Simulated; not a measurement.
**Si₂N₃: single-point calculation**

- system: Si₂N₃ (R32, 10 atoms in the cell)
- method: DFT PBE, scalar-relativistic, plane waves, PAW, no spin polarisation

The structure was made by a generator, so it may or may not be a known phase. Figures and captions count atoms from 1; the log counts them from 0 in places.

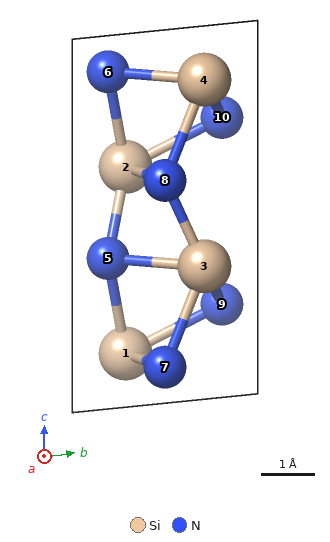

Fig. 1: The structure (ball-and-stick view of the cell of the calculation, along the a axis; atoms are numbered from 1 in the order of the input).

### Input file
```yaml
crystal:
  lattice:
    - [2.3668748322, 1.3665158215, 2.2692684802]
    - [-2.3668748322, 1.3665158215, 2.2692684802]
    - [0.0, -5.466063286, 4.5385369605]
  atoms:
    - { symbol: Si, position: [0.2877985853, 0.2877985853, 0.1438992927] }
    - { symbol: Si, position: [0.2877985853, 0.2877985853, 0.6438992927] }
    - { symbol: Si, position: [0.7122014147, 0.7122014147, 0.3561007073] }
    - { symbol: Si, position: [0.7122014147, 0.7122014147, 0.8561007073] }
    - { symbol: "N", position: [0.5, 0.193475103, 0.4032624485] }
    - { symbol: "N", position: [0.5, 0.193475103, 0.9032624485] }
    - { symbol: "N", position: [0.806524897, 0.5, 0.0967375515] }
    - { symbol: "N", position: [0.806524897, 0.5, 0.5967375515] }
    - { symbol: "N", position: [0.193475103, 0.806524897, 0.25] }
    - { symbol: "N", position: [0.193475103, 0.806524897, 0.75] }
basis:
  ecutwfc: 420
kpoints:
  mp_grid: { grid: [6, 6, 4] }
hamiltonian:
  xc: pbe
scf:
  occupations: { method: gaussian, width: 0.2 }
  lower_state_search: "off"
output:
  forces: true
  stress: true
  eigenvalues: true
```

Launch command:
```bash
dft run input.yaml --threads 1 --pin off --max-ram 2560MiB --backend cpu --events-out ev --progress --plain --runs-dir out
```

### Log
```
Engine: dft, x86_64-unknown-linux-gnu
Pseudopotentials: kind: paw
Pseudopotential: Si, paw, valence charge 4, recommended cutoff 420 eV (normal), Si.paw
Pseudopotential: N, paw, valence charge 5, recommended cutoff 420 eV (normal), N.paw
Functional definition: PBE
  parameter kappa = 0.804
  parameter beta = 0.06672455060314922
  exchange = pbe_x(kappa = kappa, mu = beta*pi^2/3)
  correlation = pbe_c(beta = beta)
Crystal: 10 atoms, lattice volume = 88.076 Å³
Basis set: ecut = 420 eV, 1703 PW (Γ), exchange–correlation on 48×48×96 points (8 copies of the dense FFT grid, shifted against one another)
Bands: 33, of which v1, the nominal top of the filled ones, is band 23 counted from 1 (22 counted from 0)
Symmetry: 4 space group operations
Space group: R32 (ITA 155), of the structure as read, at distance tolerance 4.4e-5 Å
k-points: 47 of 144 (time reversal used)
Non-local potential: Si, projectors of the file, l = 0: 2, l = 1: 2, l = 2: 2
Non-local potential: N, projectors of the file, l = 0: 2, l = 1: 2, l = 2: 1
PAW form: soft (Blöchl's): semilocal exchange-correlation on the pseudo side does not see the compensation charge
PAW one-centre angular grid: Si, 110 points (default); XC on 64 Gauss nodes
PAW one-centre angular grid: N, 110 points (default); XC on 64 Gauss nodes
Initial density: superposition of atomic densities (neutral atoms: chi_scale 0, normalization atom), corrected by the library's trained network
Initial wavefunctions: pseudopotential atomic-orbital guess
Functional: x = pbe(κ = 0.804, μ = 0.2195149727645171), c = pbe(β = 0.06672455060314922)
SCF iter   1: F=—  HF=-4846.850680 eV  |F-HF|=—  |Δ(HF+E_count)|=         —  Δρ=7.35e-3  dr2=2.12e-2  ethr=1.77e-3  ⟨swp⟩=5.8  Hψ=7705  notcnv=0  defer=6
preconditioner: auto → Kerker (q_TF=auto, 2.448 Å⁻¹)  [metal: Δε(μ)=0.046 eV  Ē_g=12.999 eV  σ=0.200 eV  W_gap=0.13  n_scr=24 (ndim 8)  ℏωp=26.8 eV  f_vac=0.000  D(μ)=1.83/eV (n_scr^D=12)]
SCF iter   2: F=—  HF=-4846.848690 eV  |F-HF|=—  |Δ(HF+E_count)|=   1.99e-3  Δρ=4.03e-3  dr2=6.89e-3  ethr=4.62e-5  ⟨swp⟩=2.1  Hψ=2443  notcnv=0  defer=6
SCF iter   3: F=—  HF=-4846.849049 eV  |F-HF|=—  |Δ(HF+E_count)|=   3.59e-4  Δρ=4.40e-4  dr2=1.18e-4  ethr=1.50e-5  ⟨swp⟩=2.2  Hψ=2486  notcnv=0  defer=6
SCF iter   4: F=—  HF=-4846.849073 eV  |F-HF|=—  |Δ(HF+E_count)|=   2.40e-5  Δρ=1.06e-4  dr2=8.40e-6  ethr=2.58e-7  ⟨swp⟩=2.8  Hψ=2682  notcnv=0  defer=6
SCF iter   5: F=—  HF=-4846.848987 eV  |F-HF|=—  |Δ(HF+E_count)|=   8.57e-5  Δρ=3.43e-5  dr2=1.17e-6  ethr=1.83e-8  ⟨swp⟩=2.6  Hψ=2661  notcnv=0  defer=6
SCF iter   6: F=-4846.848987 eV  HF=-4846.848987 eV  |F-HF|=7.25e-9  |Δ(HF+E_count)|=   2.55e-7  Δρ=7.35e-6  dr2=6.52e-8  ethr=2.17e-10  ⟨swp⟩=8.2  Hψ=7648  notcnv=0
SCF 1 converged in 6 iterations: F = -4846.848987 eV  dr2 = 6.52e-8
  greatest PAW one-centre occupation: 0.809 electrons in one spin orbital (limit 2), on the N atom at site 7 (counted from 0), in its partial waves of l = 0
```

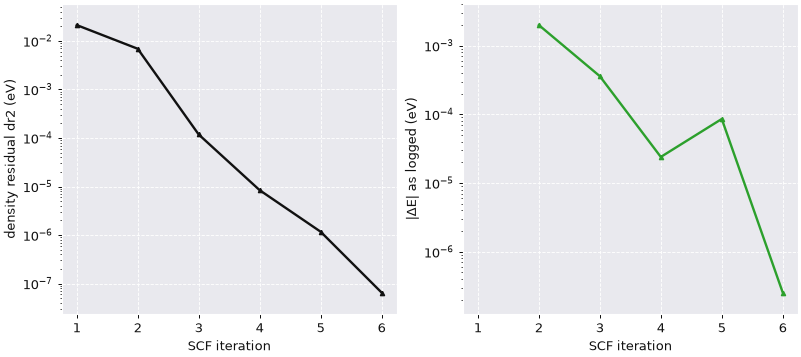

Fig. 2: Convergence of the self-consistent field: density residual dr2 and size of the energy change against the SCF iteration. The residual falls at every step.

```
SCF converged after 6 iterations
Free energy (F): -4846.848987 eV
Harris-Foulkes:  -4846.848987 eV  (|F-HF|=7.25e-9)
Internal energy: -4846.811966 eV  (E = F + TS)
E sigma→0 (E₀):  -4846.830477 eV
Entropy (-TS):   -0.037021 eV (-3.702 meV/atom)
Fermi energy:    11.287077 eV
--- Per-component energies (eV) ---
  E_band       = 164.866973
  E_kinetic    = 976.612113
  E_local      = -1111.970250  (includes V_loc(G=0)·N_el)
  E_nonlocal   = 367.304764
  E_hartree    = 357.050065
  E_xc         = -589.566174
  E_vxc        = -657.360694  (∫ρ·V_xc dr)
  E_paw        = -2813.600719  (= ΣΔE_a)
  E_vpaw       = -123.815538  (= ΣTr[D̂ρ^β])
  E_aug_tail   = 0.000608  (compensation charges beyond the density's cutoff)
  E_ewald      = -2032.642372
  E_smearing   = -0.037021  (= −TS)
  E_closure    = -0.000000  (closes the sum)
  Σ components = -4846.848987   (vs F -4846.848987, Δ=0.00e0)
--- Forces (eV/Å), atoms counted from 1 ---
  atom   1  Si    -0.00008779    -0.00448423    -0.00154738
  atom   2  Si    -0.00008779    -0.00448423    -0.00154738
  atom   3  Si    -0.00008779     0.00448423     0.00154738
  atom   4  Si    -0.00008779     0.00448423     0.00154738
  atom   5  N     -0.00544923     0.01257936    -0.00848124
  atom   6  N     -0.00544923     0.01257936    -0.00848124
  atom   7  N     -0.00544923    -0.01257936     0.00848124
  atom   8  N     -0.00544923    -0.01257936     0.00848124
  atom   9  N      0.01107396     0.00000000     0.00000000
  atom  10  N      0.01107396     0.00000000     0.00000000
  max |Σ_I F_I| component: 1.52e-7 eV/Å
--- Stress (GPa, compression-positive) ---
        0.014911       0.000000       0.000000
        0.000000      -0.011877       0.086456
        0.000000       0.086455       0.102584
  P = ⅓ Tr σ = 0.0352 GPa (0.352 kbar)
--- Band table (eV; the first three rows and the last of 47) ---
  k-point 0: bands = ["-8.3058", "-6.5494", "-5.7169", "-2.5727", "-2.5713", "-1.7090", "2.8252", "4.3362", "4.4238", "4.5093", "4.6112", "4.6121", "4.6182", "5.8126", "7.1326", "7.1331", "7.4596", "7.8071", "8.1298", "9.6121", "9.6127", "9.9100", "9.9761", "10.6443", "13.1285", "14.6271", "15.4209", "15.8821", "15.8822", "17.9685", "18.1375", "18.5021", "19.1329"]
  k-point 1: bands = ["-8.1664", "-7.1161", "-5.0096", "-3.1490", "-2.2141", "-1.7805", "2.8706", "3.4975", "4.3952", "4.4139", "4.5549", "4.5590", "5.8225", "6.2701", "6.5981", "7.0129", "7.7897", "7.9692", "8.4329", "9.1232", "9.5034", "9.5641", "10.0503", "10.5184", "13.3191", "14.7050", "15.2327", "15.8019", "16.8835", "17.5333", "17.6234", "18.3431", "19.1848"]
  k-point 2: bands = ["-7.7569", "-7.7569", "-4.0048", "-4.0048", "-1.9621", "-1.9621", "3.0173", "3.0173", "4.4488", "4.4488", "4.4635", "4.4635", "6.4360", "6.4360", "6.8342", "6.8342", "8.1290", "8.1290", "8.5686", "8.5686", "9.2142", "9.2142", "10.2639", "10.2639", "13.8780", "13.8780", "16.3695", "16.3695", "16.5442", "16.5442", "17.8494", "17.8494", "19.3564"]
  k-point 46: bands = ["-4.8916", "-4.8916", "-4.3963", "-4.3963", "-4.0728", "-4.0728", "0.7062", "0.7062", "1.8824", "1.8824", "4.1561", "4.1561", "5.3884", "5.3884", "6.9135", "6.9135", "7.9510", "7.9510", "9.6832", "9.6832", "10.7252", "10.7252", "12.0812", "12.0812", "16.9492", "16.9492", "17.2658", "17.2658", "17.9643", "17.9643", "19.8643", "19.8643", "20.6916"]
```

### Summary

```csv
quantity,value
outcome,converged
space group (tolerance 0.01 Å),R32 (155)
electrons treated,46
free energy,−4846.8490 eV
Fermi energy,11.287 eV
gap on the k-point mesh,none (metallic)
pressure,0.04 GPa
largest force (length of the vector),0.016 eV/Å
hardware,"1 thread of Intel Xeon (Sapphire Rapids), 16 GiB of memory available, shared host"
wall time,6.6 s
peak memory,0.42 GiB
```
